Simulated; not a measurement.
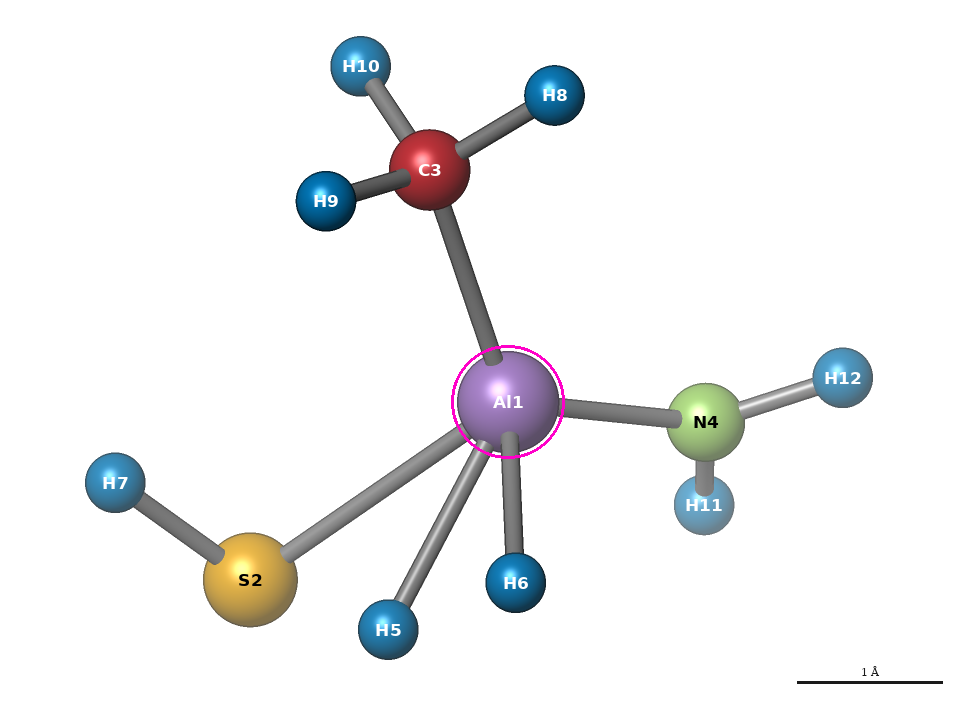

Simulated data, not a measurement (program: the program).

Orthographic view. Atoms fade into the background with distance from the viewer. Geometry: start.

Name the neighbours of the circled atom.

The circled atom is Al1; it is bonded to S2, C3, N4, H5, H6.

Of Al1 and H6, which is nearer the viewer?

H6; the bond to Al1 points away from the viewer, so it looks shorter than its 1.75 Å.

Which atom is farthest from the viewer?

H11, 2.1 Å behind the mean position.

Cost: the PBE0-D4/def2-SVP run behind this (12 atoms in its input) needed 40 s (wall time) on 4 threads of Intel Xeon 6975P-C. The host was shared with other jobs. The program was a development build.
